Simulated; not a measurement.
# Electron–phonon scattering in ZnCu in the L11 ordering, part 2 of 4

Question: is the lattice of ZnCu in the L11 ordering stable, and if so, what are its coupling constant and resistivity?

DFT PBEsol, scalar-relativistic, plane waves, PAW.

So far. Step 3 (Relaxation): The largest force is now zero by symmetry and the largest stress component 0.0056 GPa. Step 4 (Tight relaxation): The largest force is now zero by symmetry and the largest stress component 0.0055 GPa, small enough for phonons. The relaxed cell has a = 2.621, c = 12.463 Å (conventional setting).

The structure was built from a prototype and need not be the compound's stable phase.

### Step 5. Phonons by linear response: q 2×2×2, k 8×8×8

Couplings are defined for a stable lattice alone, so phonons come first.

input.yaml reads:

```yaml
crystal:
  lattice:
    - [3.6342238069, 1.7807010482, 1.7807010482]
    - [1.7807010482, 3.6342238069, 1.7807010482]
    - [1.7807010482, 1.7807010482, 3.6342238069]
  atoms:
    - { symbol: Cu, position: [0.0, 0.0, 0.0] }
    - { symbol: Zn, position: [0.5, 0.5, 0.5] }
kpoints:
  mp_grid: { grid: [8, 8, 8] }
hamiltonian:
  xc: pbesol
scf:
  occupations: { method: methfessel_paxton, width: 0.2 }
output:
  eigenvalues: true
phonons:
  method: dfpt
  qmesh: [2, 2, 2]
  temperatures: { t_max: 1000, t_step: 50 }
  qpath:
    path:
      - [[0.0, 0.0, 0.0], [0.5, 0.5, 0.5], [0.81121576, 0.18878424, 0.5]]
      - [[0.5, -0.18878424, 0.18878424], [0.5, 0.0, 0.0], [0.0, 0.0, 0.0], [0.34439212, -0.34439212, 0.0]]
      - [[0.65560788, 0.0, 0.34439212], [0.5, 0.0, 0.5], [0.0, 0.0, 0.0]]
    npoints: 10
```

Command:

```bash
dft run input.yaml --threads 4 --pin off --max-ram 8192MiB --backend cpu --events-out ev --progress --plain --runs-dir out
```

Numbers of over 12 decimals in the logs are rounded to 6 here.

The log of the run:

```text
[...]
Crystal: 2 atoms, lattice volume = 24.721 Å³
Basis set: ecut = 420 eV, 499 PW (Γ), exchange–correlation on 60×60×60 points (8 copies of the dense FFT grid, shifted against one another)
Bands: 20, of which v1, the nominal top of the filled ones, is band 16 counted from 1 (15 counted from 0)
Symmetry: 12 space group operations
k-points: 65 of 512
[...]
SCF iter   1: F=—  HF=-9869.796901 eV  |F-HF|=—  |Δ(HF+E_count)|=         —  Δρ=1.56e-2  dr2=3.33e-2  ethr=1.77e-3  ⟨swp⟩=4.9  Hψ=5401  notcnv=0
[...]
SCF iter   8: F=-9869.790234 eV  HF=-9869.790234 eV  |F-HF|=1.82e-12  |Δ(HF+E_count)|=  1.18e-10  S|Δr|=    0.00e0  Δρ=2.50e-7  dr2=7.69e-12  ethr=1.00e-12  ⟨swp⟩=6.0  Hψ=7396  notcnv=0
SCF 1 converged in 8 iterations: F = -9869.790234 eV  dr2 = 7.69e-12
[...]
phonons: the bands overlap, so this run is a metal and interpolates without the dipole-dipole term. If the crystal is really an insulator or semiconductor, its LO-TO splitting is missing
NSCF: frozen V_eff on 65 k-points
[...]
DFPT response loops at q = (0, 0, 0) (fractional): preconditioner auto → Kerker (q_TF=auto, 2.833 Å⁻¹) (partly filled bands, converged f_vac=0.000); β = 1.00, the filter's whole step (`scf.mixing.beta` (0.50) is not read by the response loops under this deck's `scf.mixing.preconditioner`; to damp them name `kerker` or `kerker_dos`, under which they read `scf.mixing.beta`, and type it under 1.00, their step now; both keys bind the ground state too); Broyden in place of MSR1
[...]
SCF converged after 8 iterations
Stability not checked: this state was not tested for a lower state beside it, because cold or Methfessel-Paxton smearing, or corrected tetrahedra, fill the levels in a way that the test cannot read (fill_not_monotonic; see scf.lower_state_search)
Free energy (F): -9869.790234 eV
[...]
Internal energy: -9869.789745 eV  (E = F + TS)
E sigma→0 (E₀):  -9869.790112 eV
Entropy (-TS):   -0.000489 eV (-0.244 meV/atom)
Fermi energy:    15.026601 eV
[...]
--- Band table (eV; the first three rows and the last of 65) ---
  k-point 0: bands = [... 12 lower, 11.8351, 12.4420, 12.4420, 12.7661, 16.8215, 33.4783, 33.4783, 34.0214]
  k-point 1: bands = [... 12 lower, 11.8037, 11.9846, 12.3967, 13.9205, 17.1672, 28.7993, 31.6504, 32.5197]
  k-point 2: bands = [... 12 lower, 11.6920, 12.2816, 12.3668, 15.3693, 18.4774, 23.1823, 27.5643, 29.4927]
  k-point 64: bands = [... 12 lower, 11.7891, 11.7891, 12.3811, 12.3811, 25.7120, 26.1485, 34.0309, 34.0309]
--- Phonons (Γ-DFPT): 2 representative perturbations + reference (Σ response iterations 8) ---
  ASR residual: 5.373e-5 → 0.000e0 eV/Å²; symmetrization residual: 1.054e-6 eV/Å²
  ASR residual per site (eV/Å²): 2.32e-5 5.37e-5
  Γ frequencies (cm⁻¹): 0.00 0.00 0.00 121.83 121.83 241.68
--- Phonons (arbitrary-q DFPT): 4 irreducible q on the 2×2×2 mesh ---
  q = [0.0000, 0.0000, 0.0000] (star 1, of the zone-centre solve; hermiticity 6.06e-7, symmetrization 1.66e-12): -0.00 -0.00 0.00 121.83 121.83 241.68
  q = [0.0000, 0.0000, -0.5000] (star 3, 4 solved perturbations in 820 linear systems a pass and spin channel, the states on 260 of 512 k-point pairs; hermiticity 1.53e-7, symmetrization 2.83e-13): 134.18 134.39 147.74 157.93 196.10 224.77
[...]
q = [-0.5000, -0.5000, -0.5000] (star 1, 2 solved perturbations on 150 of 512 k-point pairs; hermiticity 1.08e-12, symmetrization 1.90e-12): 84.86 84.86 85.39 85.39 171.64 178.27
  sum rule: each row above includes the acoustic sum rule's correction from the zone centre's row sums; it moved no ω² by more than (0.57 cm⁻¹)²
  mesh force constants: q→R imaginary residual 1.80e-17; ASR residual 5.373e-5 → 0.000e0 eV/Å²; symmetrization residual 1.832e-15 eV/Å²
  interpolated dispersion: 73 rows × 6 modes
  density of states and harmonic sums: on the 28×28×28 q-mesh, interpolated from the force constants of a 2×2×2 supercell (no non-analytic term)
  largest difference from the sums on the solved wave vectors: F 6.88e-2 eV, S 1.01e-4 and C_V 3.23e-5 eV/K
  zero-point energy: 0.057358 eV/cell   skipped modes (ω ≤ 0): 3   left out of the sums: 2.28e-5 of the cell's modes: C_V's classical limit lies that fraction below 3 k_B per atom; for a crystal, a wire or a layer, F and S can be off by more, and a phonons.interpolated_qmesh denser along its periods is the remedy for the sampling
```

It took 38 s on 4 threads of Intel Xeon Platinum 8488C (Sapphire Rapids), shared host; peak memory 0.79 GiB.

This step gave:

- zero point energy: 0.05736 eV/cell
- share of imaginary modes in the plain interpolation between solved wavevectors: 0
- highest frequency, solved or plainly interpolated: 244.3 cm⁻¹
- Debye temperature (second moment): 299 K

Solved on the 2×2×2 mesh alone; all other wavevectors are interpolated. The phonon branches at the labelled points (cm⁻¹):

```tsv
point	branch 1	branch 2	branch 3	branch 4	branch 5	branch 6
Γ	0	0	0	122	122	242
T	85	85	85	85	172	178
H2	124	142	170	181	207	220
jump to H0	124	142	170	181	207	220
L	134	134	148	158	196	225
Γ	0	0	0	122	122	242
S0	124	143	167	196	197	218
jump to S2	124	143	167	196	197	218
F	108	110	157	160	221	244
Γ	0	0	0	122	122	242
```

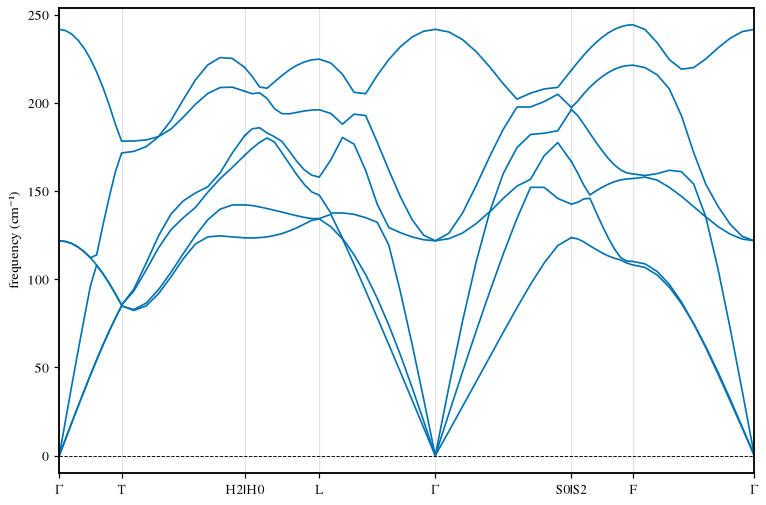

Phonon branches along the path.

Lowest modes at the softest wavevector of the mesh. Modes at q = (0.500, 0.500, 0.500), with each element's share of the kinetic energy:

```tsv
mode	frequency (cm⁻¹)	Cu %	Zn %
1	84.9	100	0
2	84.9	100	0
3	85.4	0	100
4	85.4	0	100
5	171.6	100	0
6	178.3	0	100
```

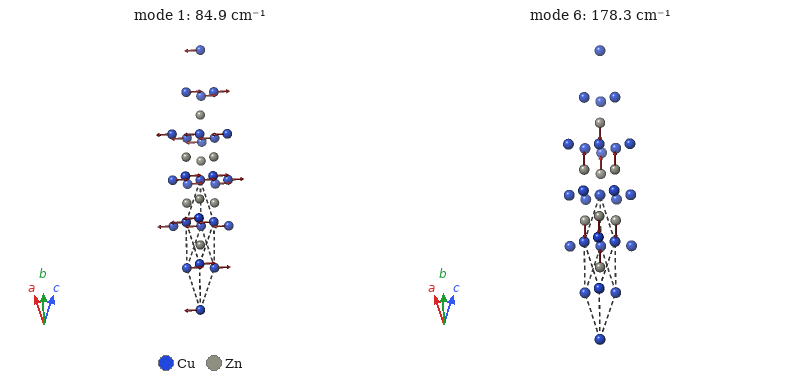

Displacement patterns of modes 1 and 6 at q = (0.500, 0.500, 0.500); arrows are exaggerated. 2×2×2 cells are drawn. The axes are those of the cell as run, not the conventional ones. Some periodic images of atoms are drawn too.

Among the solved wavevectors the lowest mode, translations apart, is 84.9 cm⁻¹, so these are real on this k mesh.

(Part 2 of 4 ends here.)

[Logs are printed without paths, hosts, clocks, repeated set-up lines and the standing remarks that a program may print on its own settings, such as how far it seeks lower states.]

[Hosts, paths, dates, database ids (printed as entryN), source tags and the programs' standing remarks are cut or masked in the printed files.]
